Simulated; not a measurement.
# The perfect zigzag graphene nanoribbon (N = 4, H edges)

Aim: is the zigzag graphene nanoribbon (N = 4, H edges) a metal or a semiconductor?

Calculated with an electronic-structure code; DFT PBE, plane waves, PAW; relaxation of a wire's period, in the first sound run; inputs show where later runs differ.

## (1) The starting structure

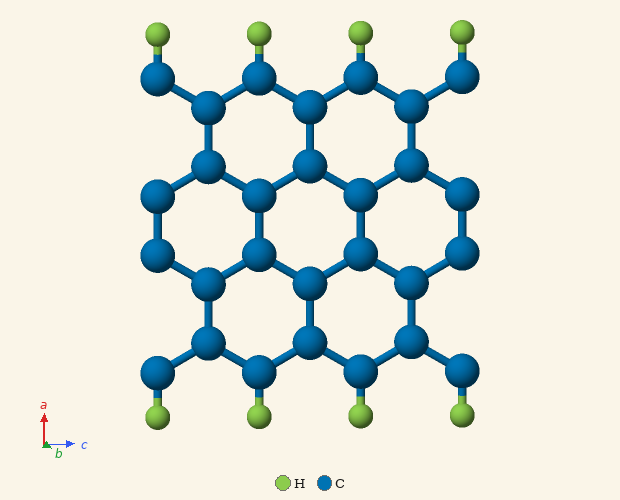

The starting structure, seen from the side, with the c axis across the page (hydrogen green, carbon blue). 1×1×3 cells are drawn. Some periodic images of atoms are drawn too.

The cell holds 10 atoms: 2 H and 8 C. Its edges and angles: a = 16.240 Å, b = 7.000 Å, c = 2.460 Å, α = 90.0°, β = 90.0°, γ = 90.0°. Vacuum lies along a and b. The structure's axis is c.

## (2) Relaxing the period

Band widths follow the bond lengths, so the wire is relaxed first. The atoms and the third cell vector are free; the box across stays fixed as vacuum. Moments are seeded so that a magnetic state can form if it lies lower. A Fermi-Dirac smearing is set since the result may be a metal. The pressure printed is a third of the stress's trace over the whole box, vacuum included; only the stress along the axis is relaxed.

File input.yaml:

```yaml
crystal:
  lattice:
    - [16.24, 0.0, 0.0]
    - [0.0, 7.0, 0.0]
    - [0.0, 0.0, 2.4595121467]
  atoms:
    - { symbol: H, position: [0.215517241, 0.5, 0.0] }
    - { symbol: C, position: [0.281403941, 0.5, 0.0], spin: 0.5 }
    - { symbol: C, position: [0.456280788, 0.5, 0.0] }
    - { symbol: C, position: [0.543719212, 0.5, 0.0] }
    - { symbol: C, position: [0.718596059, 0.5, 0.0], spin: -0.5 }
    - { symbol: H, position: [0.784482759, 0.5, 0.0] }
    - { symbol: C, position: [0.325123153, 0.5, 0.5] }
    - { symbol: C, position: [0.412561576, 0.5, 0.5] }
    - { symbol: C, position: [0.587438424, 0.5, 0.5] }
    - { symbol: C, position: [0.674876847, 0.5, 0.5] }
magnetization:
  spin_polarized: true
kpoints:
  mp_grid: { grid: [1, 1, 33] }
scf:
  occupations: { method: fermi_dirac, width: 0.05 }
hamiltonian:
  xc: pbe
relax:
  cell: { fix: [a, b, alpha, beta, gamma] }
  max_steps: 60
```

The run is started by

```bash
$ dft run input.yaml --threads 8 --pin off --max-ram 16384MiB --backend cpu --events-out ev --progress --plain --runs-dir out
```

Numbers of over 12 decimals in the logs are rounded to 6 here.

Output:

```text
Engine: dft, aarch64-unknown-linux-gnu
Pseudopotentials: kind: paw
Pseudopotential: H, paw, valence charge 1, recommended cutoff 420 eV (normal), H.paw
Pseudopotential: C, paw, valence charge 4, recommended cutoff 420 eV (normal), C.paw
Functional definition: PBE
  parameter kappa = 0.804
  parameter beta = 0.066725
  exchange = pbe_x(kappa = kappa, mu = beta*pi^2/3)
  correlation = pbe_c(beta = beta)
Crystal: 10 atoms, lattice volume = 279.597 Å³
Basis set: ecut = 420 eV, 5437 PW (Γ), exchange–correlation on 240×96×36 points (8 copies of the dense FFT grid, shifted against one another)
Bands: 28, of which v1, the nominal top of the filled ones, is band 17 counted from 1 (16 counted from 0)
Symmetry: 4 space group operations
Space group: Pmm2 (ITA 25), of the structure as read, at distance tolerance 6.5e-5 Å
Magnetic group: BNS 47.251 (UNI 349), of the structure as read, at distance tolerance 6.5e-5 Å
k-points: 17 of 33
Non-local potential: H, projectors of the file, l = 0: 2, l = 1: 1
Non-local potential: C, projectors of the file, l = 0: 2, l = 1: 2, l = 2: 1
PAW form: soft (Blöchl's): semilocal exchange-correlation on the pseudo side does not see the compensation charge
PAW one-centre angular grid: H, 110 points (default); XC on 64 Gauss nodes
PAW one-centre angular grid: C, 110 points (default); XC on 64 Gauss nodes
Initial density: superposition of atomic densities (neutral atoms: chi_scale 0, normalization atom)
Starting moments: Σ|m| = 1 μB on 2 of 10 sites
Starting magnetic order: antiferromagnet; an inversion exchanges its spin sublattices: spin-degenerate at every k-point
Initial wavefunctions: pseudopotential atomic-orbital guess
Functional: x = pbe(κ = 0.804, μ = 0.219515), c = pbe(β = 0.066725)
SCF iter   1: F=—  HF=-2044.557915 eV  |F-HF|=—  |Δ(HF+E_count)|=         —  Δρ=3.65e-2 (↑3.65e-2 ↓3.65e-2)  dr2=1.46e1  dr2_m=6.78e-2  M=0.000 μB ∫|m|=0.637 μB  β_m=0.30  ethr=3.10e-3  ⟨swp⟩=6.9  Hψ=5099  notcnv=0  defer=50
preconditioner: auto → Resta (q_TF=auto, 1.920 Å⁻¹)  ε∞=1.6  [insulator: Δε(μ)=0.464 eV  Ē_g=16.407 eV  σ=0.050 eV  W_gap=0.98  n_scr=32 (ndim 8)  ℏωp=12.9 eV  f_vac=0.586  D(μ)=0.10/eV (n_scr^D=0)  ε∞_Penn≈1.6  vacuum switching on, ρ_ref=2.0e-2 e/Å³]
spin=Collinear: Resta preconditioning applied to the charge; magnetization (m = ρ↑ − ρ↓) channel mixes plain (no charge-response kernel on spin).
SCF iter   2: F=—  HF=-2040.863141 eV  |F-HF|=—  |Δ(HF+E_count)|=    3.69e0  Δρ=2.33e-2 (↑2.33e-2 ↓2.33e-2)  dr2=5.48e0  dr2_m=3.62e-2  M=-0.000 μB ∫|m|=0.649 μB  β_m=0.30  ethr=3.10e-3  ⟨swp⟩=3.0  Hψ=2149  notcnv=0  defer=154
SCF iter   3: F=—  HF=-2038.827068 eV  |F-HF|=—  |Δ(HF+E_count)|=    2.04e0  Δρ=6.03e-3 (↑6.03e-3 ↓6.02e-3)  dr2=1.78e-1  dr2_m=2.01e-2  M=0.000 μB ∫|m|=0.651 μB  β_m=0.30  ethr=3.10e-3  ⟨swp⟩=4.1  Hψ=2440  notcnv=0  defer=164
SCF iter   4: F=—  HF=-2038.798172 eV  |F-HF|=—  |Δ(HF+E_count)|=   2.89e-2  Δρ=2.56e-3 (↑2.56e-3 ↓2.56e-3)  dr2=1.86e-2  dr2_m=1.08e-2  M=-0.000 μB ∫|m|=0.668 μB  β_m=0.30  ethr=5.25e-4  ⟨swp⟩=3.2  Hψ=1686  notcnv=0  defer=177
SCF iter   5: F=—  HF=-2038.802671 eV  |F-HF|=—  |Δ(HF+E_count)|=   4.50e-3  Δρ=1.71e-3 (↑1.71e-3 ↓1.71e-3)  dr2=2.90e-3  dr2_m=6.05e-3  M=0.000 μB ∫|m|=0.680 μB  β_m=0.30  ethr=5.48e-5  ⟨swp⟩=2.7  Hψ=1522  notcnv=0  defer=173
SCF iter   6: F=—  HF=-2038.806307 eV  |F-HF|=—  |Δ(HF+E_count)|=   3.64e-3  Δρ=1.22e-3 (↑1.22e-3 ↓1.22e-3)  dr2=8.15e-4  dr2_m=3.45e-3  M=-0.000 μB ∫|m|=0.693 μB  β_m=0.30  ethr=8.53e-6  ⟨swp⟩=2.7  Hψ=1417  notcnv=0  defer=173
Mixer restart at iter 6: flushing history
spin-set hold released at iteration 6 (site moments contracting): the magnetisation degrees of freedom join the quasi-Newton model from the next iteration; the mixer history was flushed
SCF iter   7: F=—  HF=-2038.808258 eV  |F-HF|=—  |Δ(HF+E_count)|=   1.95e-3  Δρ=9.24e-4 (↑9.22e-4 ↓9.24e-4)  dr2=3.67e-4  dr2_m=2.01e-3  M=0.000 μB ∫|m|=0.704 μB  β_m=0.65  ethr=2.40e-6  ⟨swp⟩=3.0  Hψ=1473  notcnv=0  defer=173
SCF iter   8: F=—  HF=-2038.811432 eV  |F-HF|=—  |Δ(HF+E_count)|=   3.17e-3  Δρ=2.78e-4 (↑2.78e-4 ↓1.57e-4)  dr2=4.61e-4  dr2_m=1.10e-4  M=-0.000 μB ∫|m|=0.750 μB  β_m=0.64  ethr=1.08e-6  ⟨swp⟩=3.8  Hψ=1871  notcnv=0  defer=173
SCF iter   9: F=—  HF=-2038.811503 eV  |F-HF|=—  |Δ(HF+E_count)|=   7.01e-5  Δρ=2.20e-4 (↑1.23e-4 ↓2.20e-4)  dr2=2.51e-4  dr2_m=6.92e-5  M=0.000 μB ∫|m|=0.757 μB  β_m=0.65  ethr=1.08e-6  ⟨swp⟩=2.2  Hψ=1205  notcnv=0  defer=173
SCF iter  10: F=—  HF=-2038.811573 eV  |F-HF|=—  |Δ(HF+E_count)|=   7.09e-5  Δρ=1.14e-4 (↑9.15e-5 ↓1.14e-4)  dr2=3.36e-5  dr2_m=2.54e-5  M=0.000 μB ∫|m|=0.769 μB  β_m=0.74  ethr=7.39e-7  ⟨swp⟩=2.8  Hψ=1401  notcnv=0  defer=173
SCF iter  11: F=—  HF=-2038.811644 eV  |F-HF|=—  |Δ(HF+E_count)|=   7.05e-5  Δρ=4.82e-5 (↑3.62e-5 ↓4.82e-5)  dr2=2.09e-5  dr2_m=2.95e-6  M=0.000 μB ∫|m|=0.781 μB  β_m=0.61  ethr=9.89e-8  ⟨swp⟩=2.0  Hψ=1502  notcnv=0  defer=173
SCF iter  12: F=—  HF=-2038.811645 eV  |F-HF|=—  |Δ(HF+E_count)|=   1.39e-6  Δρ=1.46e-5 (↑1.28e-5 ↓1.46e-5)  dr2=5.41e-7  dr2_m=4.31e-7  M=0.000 μB ∫|m|=0.785 μB  β_m=0.62  ethr=6.16e-8  ⟨swp⟩=2.1  Hψ=1323  notcnv=0  defer=173
SCF iter  13: F=—  HF=-2038.811646 eV  |F-HF|=—  |Δ(HF+E_count)|=   5.10e-7  Δρ=5.48e-6 (↑5.48e-6 ↓5.15e-6)  dr2=2.50e-8  dr2_m=6.88e-8  M=0.000 μB ∫|m|=0.786 μB  β_m=0.81  ethr=2.94e-10  ⟨swp⟩=3.0  Hψ=3414  notcnv=0
SCF iter  14: F=—  HF=-2038.811646 eV  |F-HF|=—  |Δ(HF+E_count)|=   1.01e-7  Δρ=1.96e-6 (↑1.59e-6 ↓1.96e-6)  dr2=3.28e-8  dr2_m=2.36e-9  M=-0.000 μB ∫|m|=0.786 μB  β_m=0.65  ethr=7.35e-11  ⟨swp⟩=4.0  Hψ=2708  notcnv=0
SCF iter  15: F=-2038.811646 eV  HF=-2038.811646 eV  |F-HF|=6.28e-11  |Δ(HF+E_count)|=   6.03e-9  Δρ=3.00e-7 (↑2.78e-7 ↓3.00e-7)  dr2=2.28e-10  dr2_m=1.67e-10  M=-0.000 μB ∫|m|=0.787 μB  ethr=7.35e-11  ⟨swp⟩=3.9  Hψ=2499  notcnv=0
SCF 1 converged in 15 iterations: F = -2038.811646 eV  dr2 = 2.28e-10
  greatest PAW one-centre occupation: 0.678 electrons in one spin orbital (limit 2), on the C atom at site 4 (counted from 0), in its partial waves of l = 0
relax step   1: F+E_penalty+E_count = -2038.81164598 eV  Δ(F+E_penalty+E_count) = +0.000e0 eV  max|allowed force component| = 1.637e0 eV/Å  Δτ_max = 0.0000 Å  P = +0.541 GPa  Ω = 279.597 Å³  fix = [a, b, alpha, beta, gamma]  reactions: a +1.696, b +0.095 GPa  (15 SCF iters, dr2 threshold 1.00e-7 eV, accepted)
Crystal: 10 atoms, lattice volume = 279.982 Å³
Basis set: ecut = 420 eV, 5449 PW (Γ), exchange–correlation on 240×96×36 points (8 copies of the dense FFT grid, shifted against one another)
[...]
SCF iter   9: F=-2038.873743 eV  HF=-2038.873743 eV  |F-HF|=1.51e-9  |Δ(HF+E_count)|=   2.46e-8  Δρ=9.16e-7 (↑9.16e-7 ↓7.70e-7)  dr2=6.68e-10  dr2_m=1.60e-9  M=0.000 μB ∫|m|=0.750 μB  ethr=2.11e-10  ⟨swp⟩=1.5  Hψ=2702  notcnv=0
SCF 3 converged in 9 iterations: F = -2038.873743 eV  dr2 = 6.68e-10
relax step   3: F+E_penalty+E_count = -2038.87374326 eV  Δ(F+E_penalty+E_count) = -1.311e-2 eV  max|allowed force component| = 3.853e-2 eV/Å  Δτ_max = 0.0134 Å  P = +0.114 GPa  Ω = 279.808 Å³  energy of the carried Pulay correction = -2.008e-4 eV  fix = [a, b, alpha, beta, gamma]  reactions: a +0.074, b +0.093 GPa  (9 SCF iters, dr2 threshold 1.00e-6 eV, accepted)
[...]
relax step   4: F+E_penalty+E_count = -2038.87364099 eV  Δ(F+E_penalty+E_count) = +1.023e-4 eV  max|allowed force component| = 6.555e-3 eV/Å  Δτ_max = 0.0011 Å  P = +0.002 GPa  Ω = 280.054 Å³  energy of the carried Pulay correction = -4.341e-4 eV  fix = [a, b, alpha, beta, gamma]  reactions: a -0.017, b +0.092 GPa  (8 SCF iters, dr2 threshold 9.28e-8 eV, accepted)
[...]
relax step   5: F+E_penalty+E_count = -2038.87371435 eV  Δ(F+E_penalty+E_count) = -7.336e-5 eV  max|allowed force component| = 2.613e-3 eV/Å  Δτ_max = 0.0005 Å  P = +0.037 GPa  Ω = 279.992 Å³  energy of the carried Pulay correction = -3.752e-4 eV  fix = [a, b, alpha, beta, gamma]  reactions: a +0.019, b +0.092 GPa  (6 SCF iters, dr2 threshold 1.13e-8 eV, accepted)
Initial wavefunctions: pseudopotential atomic-orbital guess (no wavefunctions were taken with the density)
iter 1 solved again at ethr=3.48e-7 eV; its pass at ethr=3.10e-3 eV (dr2=1.18e-4 eV) is discarded
SCF iter   1: F=—  HF=-2038.873956 eV  |F-HF|=—  |Δ(HF+E_count)|=         —  Δρ=7.41e-6 (↑7.41e-6 ↓7.40e-6)  dr2=2.68e-8  dr2_m=1.34e-10  M=0.000 μB ∫|m|=0.752 μB  β_m=0.30  ethr=3.48e-7  ⟨swp⟩=3.4  Hψ=8185  notcnv=0
eigensolver tolerance schedule: the retry pair's looser diagonalisation over-reported the residual by 4415.93 of it (diagonalisation noise at 0.98 of the residual, at the tolerance the schedule requests for it); recorded, not acted on — ethr = c·dr2/N_el stays at c = 1.0e-1
preconditioner: auto → Resta (q_TF=auto, 1.920 Å⁻¹)  ε∞=1.8  [insulator: Δε(μ)=0.560 eV  Ē_g=14.100 eV  σ=0.050 eV  W_gap=0.99  n_scr=32 (ndim 8)  ℏωp=12.9 eV  f_vac=0.639  D(μ)=0.04/eV (n_scr^D=0)  ε∞_Penn≈1.8  vacuum switching on, ρ_ref=1.4e-2 e/Å³]
spin=Collinear: Resta preconditioning applied to the charge; magnetization (m = ρ↑ − ρ↓) channel mixes plain (no charge-response kernel on spin).
SCF iter   2: F=—  HF=-2038.874026 eV  |F-HF|=—  |Δ(HF+E_count)|=   7.03e-5  Δρ=5.18e-6 (↑5.18e-6 ↓5.18e-6)  dr2=1.11e-8  dr2_m=8.17e-11  M=-0.000 μB ∫|m|=0.752 μB  β_m=0.51  ethr=7.87e-11  ⟨swp⟩=3.2  Hψ=1845  notcnv=0
SCF iter   3: F=—  HF=-2038.874081 eV  |F-HF|=—  |Δ(HF+E_count)|=   5.49e-5  Δρ=1.54e-6 (↑1.54e-6 ↓1.52e-6)  dr2=5.94e-9  dr2_m=2.18e-11  M=0.000 μB ∫|m|=0.752 μB  β_m=0.47  ethr=3.25e-11  ⟨swp⟩=2.9  Hψ=1747  notcnv=0
SCF iter   4: F=—  HF=-2038.874091 eV  |F-HF|=—  |Δ(HF+E_count)|=   1.03e-5  Δρ=3.94e-7 (↑3.77e-7 ↓3.94e-7)  dr2=8.26e-10  dr2_m=1.03e-11  M=-0.000 μB ∫|m|=0.752 μB  β_m=0.43  ethr=1.75e-11  ⟨swp⟩=2.9  Hψ=1667  notcnv=0
SCF iter   5: F=—  HF=-2038.874092 eV  |F-HF|=—  |Δ(HF+E_count)|=   5.30e-7  Δρ=1.50e-7 (↑1.50e-7 ↓1.36e-7)  dr2=1.06e-10  dr2_m=6.66e-12  M=0.000 μB ∫|m|=0.752 μB  β_m=0.52  ethr=2.43e-12  ⟨swp⟩=2.5  Hψ=1352  notcnv=0
SCF iter   6: F=-2038.874092 eV  HF=-2038.874092 eV  |F-HF|=2.32e-9  |Δ(HF+E_count)|=   4.65e-8  Δρ=6.45e-8 (↑5.95e-8 ↓6.45e-8)  dr2=3.30e-11  dr2_m=3.48e-12  M=-0.000 μB ∫|m|=0.752 μB  ethr=1.00e-12  ⟨swp⟩=4.6  Hψ=2756  notcnv=0
SCF 6 converged in 6 iterations: F = -2038.874092 eV  dr2 = 3.30e-11
relax step   6: F+E_penalty+E_count = -2038.87409197 eV  Δ(F+E_penalty+E_count) = -3.776e-4 eV  max|allowed force component| = 2.748e-3 eV/Å  Δτ_max = 0.0000 Å  P = +0.037 GPa  Ω = 279.992 Å³  fix = [a, b, alpha, beta, gamma]  reactions: a +0.013, b +0.106 GPa  stress off target by 6.84e-3 GPa on what of the cell is left free  SCF on the basis re-selected at this cell (its energy is not comparable with the rows above)  (6 SCF iters)
basis re-selected at this cell: Δ(F+E_penalty+E_count) = -3.776e-4 eV, ΔP = +0.001 GPa vs the last step (what re-selecting the basis moved, of the pressure what is left beyond the Pulay correction that the steps carried, after the strain that the cell walked since its last selection, with what the two solves' SCF thresholds leave and, on support functions, any second-order correction that the steps lacked; it is no m [...]
SCF converged after 6 iterations
Magnetization: -0.0000 μB (17.0000 up, 17.0000 down)
Absolute magnetization: 0.7516 μB (∫|ρ↑−ρ↓|, with the PAW one-centre terms)
Spin contamination: 0.2236 ħ² per cell (⟨S²⟩ above its minimum at these occupations)
Per-site moments (μB) at R_I (Å): [(-0.00199509, 0.450494), (0.051803, 0.450494), (-0.015977, 0.585447), (0.015977, 0.585447), (-0.051803, 0.450494), (0.00199509, 0.450494), (-0.022569, 0.580517), (0.027450, 0.585447), (-0.027450, 0.585447), (0.022569, 0.580517)]
Free energy (F): -2038.874092 eV
Harris-Foulkes:  -2038.874092 eV  (|F-HF|=2.32e-9)
Internal energy: -2038.873350 eV  (E = F + TS)
E sigma→0 (E₀):  -2038.873721 eV
Entropy (-TS):   -0.000742 eV (-0.074 meV/atom)
Fermi energy:    -1.087964 eV
--- Per-component energies (eV) ---
  E_band       = -335.377374
  E_kinetic    = 752.333951
  E_local      = -6739.520365  (includes V_loc(G=0)·N_el)
  E_nonlocal   = 221.937022
  E_hartree    = 2991.325758
  E_xc         = -400.940768
  E_vxc        = -497.063162  (∫ρ·V_xc dr)
  E_paw        = -795.790805  (= ΣΔE_a)
  E_vpaw       = -55.714023  (= ΣTr[D̂ρ^β])
  E_aug_tail   = -0.002685  (compensation charges beyond the density's cutoff)
  E_ewald      = 1931.784541
  E_smearing   = -0.000742  (= −TS)
  E_closure    = -0.000000  (closes the sum)
  Σ components = -2038.874092   (vs F -2038.874092, Δ=0.00e0)
--- Forces (eV/Å), atoms counted from 1 ---
  atom   1  H     -0.00134390     0.00000000     0.00000000
  atom   2  C      0.00024574    -0.00000000     0.00000000
  atom   3  C     -0.00138473     0.00000000     0.00000000
  atom   4  C      0.00139563    -0.00000000     0.00000000
  atom   5  C     -0.00024489     0.00000000     0.00000000
  atom   6  H      0.00134083    -0.00000000     0.00000000
  atom   7  C     -0.00075580     0.00000000     0.00000000
  atom   8  C     -0.00274691     0.00000000     0.00000000
  atom   9  C      0.00274744    -0.00000000     0.00000000
  atom  10  C      0.00074562    -0.00000000     0.00000000
  max |Σ_I F_I| component: 9.69e-7 eV/Å
--- Stress (GPa, compression-positive) ---
        0.012937      -0.000000      -0.000000
       -0.000000       0.106313      -0.000000
       -0.000000      -0.000000      -0.006842
  P = ⅓ Tr σ = 0.0375 GPa (0.375 kbar)
--- Relaxed structure (5 steps of the walk, 5 accepted, 1 SCFs on fresh bases) ---
  F+E_penalty+E_count = -2038.87409197 eV   max|allowed force component| = 2.748e-3 eV/Å   (the final SCF, on the basis selected at the relaxed cell)
  cell:  # Å, volume = 279.9917 Å³
    - [16.24, 0.0, 0.0]
    - [0.0, 7.0, 0.0]
    - [0.0, 0.0, 2.462982]
  atoms:
    - { symbol: H, position: [0.214198, 0.500000, 0.0] }
    - { symbol: C, position: [0.281446, 0.500000, 0.0] }
    - { symbol: C, position: [0.455800, 0.500000, 0.0] }
    - { symbol: C, position: [0.544200, 0.500000, 0.0] }
    - { symbol: C, position: [0.718554, 0.500000, 0.0] }
    - { symbol: H, position: [0.785802, 0.500000, 0.0] }
    - { symbol: C, position: [0.323388, 0.500000, 0.5] }
    - { symbol: C, position: [0.412357, 0.500000, 0.5] }
    - { symbol: C, position: [0.587643, 0.500000, 0.5] }
    - { symbol: C, position: [0.676612, 0.500000, 0.5] }
```

Wall time 23 s (8 threads of Arm Neoverse V2, shared host); peak memory 0.8 GiB; 2.9 min of CPU time.

Step by step:

| step | energy less that of the first step (eV) | largest force component (eV/Å) | pressure (GPa) | volume (Å³) |
| --- | --- | --- | --- | --- |
| 1 | 0.0000 | 1.6369 | 0.54 | 279.60 |
| 2 | -0.0490 | 0.7862 | 0.17 | 279.98 |
| 3 | -0.0621 | 0.0385 | 0.11 | 279.81 |
| 4 | -0.0620 | 0.0066 | 0.00 | 280.05 |
| 5 | -0.0621 | 0.0026 | 0.04 | 279.99 |
| 6* | -0.0624 | 0.0027 | 0.04 | 279.99 |

Relaxation steps marked * repeat the geometry before them on a plane-wave basis chosen anew for their cell, so energy and pressure can jump there.

Forces are held to the 4 operations that the run works with; a distortion that breaks them can't arise in this run.

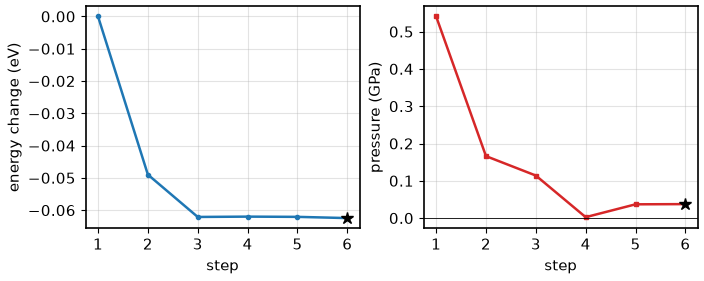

Energy and pressure along the relaxation. Stars mark steps on a basis chosen anew.

| cell as run | before | after | change |
| --- | --- | --- | --- |
| c (Å) | 2.460 | 2.463 | +0.1 % |

The atoms that moved most (Å, along periodic axes as changes of fractional coordinates times the final cell, across vacuum about the mean position):

| atom | dx | dy | dz | length |
| --- | --- | --- | --- | --- |
| C10 | 0.028 | 0.000 | 0.000 | 0.028 |
| C7 | -0.028 | 0.000 | 0.000 | 0.028 |
| H6 | 0.021 | 0.000 | 0.000 | 0.021 |
| H1 | -0.021 | 0.000 | 0.000 | 0.021 |
| C3 | -0.008 | 0.000 | 0.000 | 0.008 |
| C4 | 0.008 | 0.000 | 0.000 | 0.008 |

The relaxed structure:

```cif
data_structure
_symmetry_space_group_name_H-M 'P 1'
_symmetry_Int_Tables_number 1
_cell_length_a 16.2400
_cell_length_b 7.0000
_cell_length_c 2.4630
_cell_angle_alpha 90.000
_cell_angle_beta 90.000
_cell_angle_gamma 90.000
_cell_volume 279.99
loop_
_atom_site_label
_atom_site_type_symbol
_atom_site_fract_x
_atom_site_fract_y
_atom_site_fract_z
_atom_site_occupancy
H1 H 0.21420 0.50000 0.00000 1
C2 C 0.28145 0.50000 0.00000 1
C3 C 0.45580 0.50000 0.00000 1
C4 C 0.54420 0.50000 0.00000 1
C5 C 0.71855 0.50000 0.00000 1
H6 H 0.78580 0.50000 0.00000 1
C7 C 0.32339 0.50000 0.50000 1
C8 C 0.41236 0.50000 0.50000 1
C9 C 0.58764 0.50000 0.50000 1
C10 C 0.67661 0.50000 0.50000 1
```

Numbers from this step:

```
energy at zero smearing    : -2038.8737 eV
absolute moment            : 0.7516 μB
cell length along the wire : 2.463 Å
```

The cell's length comes to 2.463 Å with an absolute moment of 0.75 μB a cell.

(Continued in part 2 of 4.)

[Logs are printed without paths, hosts, clocks, repeated set-up lines and the standing remarks that a program may print on its own settings, such as how far it seeks lower states.]

[Hosts, paths, dates, database ids (printed as entryN), source tags and the programs' standing remarks are cut or masked in the printed files.]
